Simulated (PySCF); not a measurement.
C₆H₁₅AlOSi (SMILES CC(C)(C)/C(=[CH]/[AlH2])O[SiH3])

```csv
atom,x (Å),y (Å),z (Å)
C,-1.7906,0.2370,1.2804
C,-1.2415,-0.1812,-0.0909
C,-1.7705,-1.5718,-0.4405
C,-1.7055,0.8194,-1.1587
C,0.2814,-0.1300,-0.0272
C,1.1460,-1.1338,-0.2430
Al,3.1069,-0.9635,-0.3468
O,0.7000,1.1248,0.2946
Si,2.1380,1.7198,0.7018
H,-2.8783,0.2449,1.2605
H,-1.4626,-0.4609,2.0485
H,-1.4394,1.2314,1.5435
H,-2.8577,-1.5451,-0.4763
H,-1.4745,-2.3022,0.3092
H,-1.4080,-1.8944,-1.4138
H,-1.3470,1.8183,-0.9243
H,-2.7922,0.8400,-1.2051
H,-1.3213,0.5340,-2.1359
H,0.6705,-2.0813,-0.5013
H,3.8101,-0.9321,-1.7346
H,4.0616,-1.0659,0.8770
H,1.8003,3.1342,0.7257
H,3.1742,1.4043,-0.3175
H,2.5882,1.1741,1.9824
```

Geometry: GFN2-xTB.

Level of theory: PySCF, PBE0/pcSseg-1, SCF density, gas phase, non-relativistic.

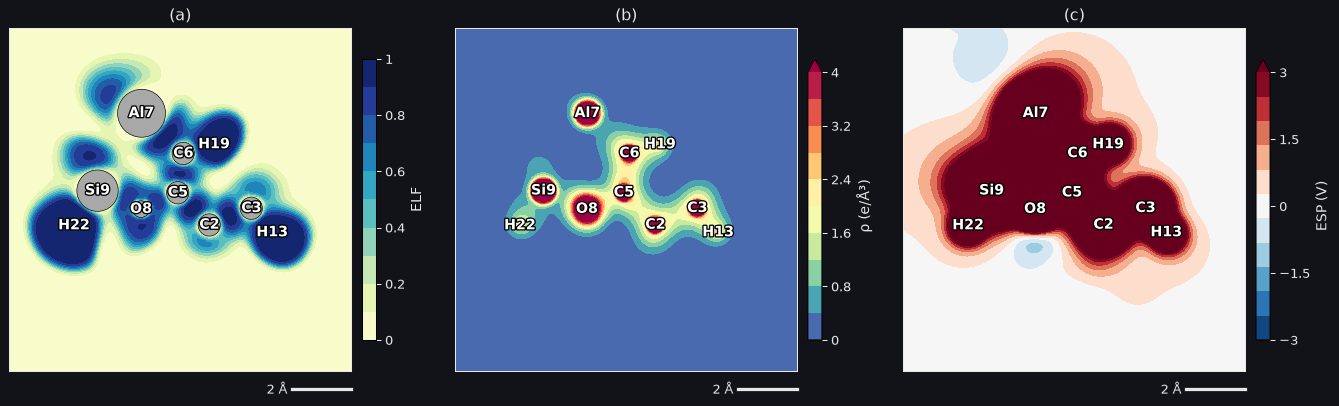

Figure 1. (a) ELF; (b) total electron density; (c) molecular electrostatic potential on the plane of atoms C5, C6 and H19. Grey discs cover the atomic cores in the ELF map.

### Interpret the plot.

Atoms in the plane: C, Al, O, Si and H. C–C (1.34 Å): ρ is about 2.2 e/Å³ halfway; the ELF peaks at about 0.90 between the atoms (a multiple bond). C–O (1.36 Å): the density is about 2.2 e/Å³ at the midpoint, with its minimum of 1.9 e/Å³ about 0.5 Å from C; the ELF peaks at about 0.90 between the atoms (a polar covalent bond). Si–O (1.61 Å): ρ is about 1.2 e/Å³ halfway; the ELF peaks at about 0.85 between the atoms (a polar covalent bond). C–Al (1.97 Å): ρ at the midpoint is about 0.68 e/Å³; the ELF peaks at about 0.95 between the atoms; a shared but strongly polarised pair. C–H (1.09 Å): ρ at the midpoint is about 2 e/Å³; the ELF climbs to about 1 towards the hydrogen, as it does in any bond to H: an ordinary covalent bond to hydrogen. The ELF also peaks beside O8, away from the bonds: lone-pair regions. In this plane, outside the dense part of the molecule, the potential is most negative (−1.0 V) near O8.

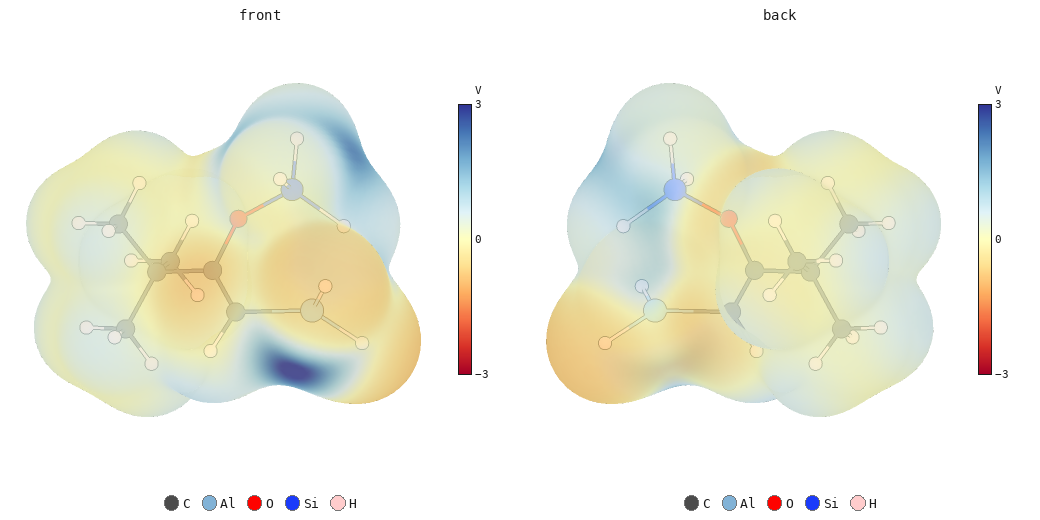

Figure 2. The electrostatic potential painted on the density surface at 0.002 e/bohr³, seen from the front and from behind; the colour scale runs from red (negative) to blue (positive).

### Describe the electrostatic potential map.

The most negative region (about −0.8 V, or −18 kcal/mol for a unit charge) lies over C6 and H20, the most positive (about +2.8 V, or +65 kcal/mol for a unit charge) over Al7.

The PBE0/pcSseg-1 NMR shielding run behind this (24 atoms in its input) took 3.4 min of wall time on one thread of Intel Xeon at 2.5 GHz, with a peak memory of 1.3 GiB. The host was shared, so the time is rough.
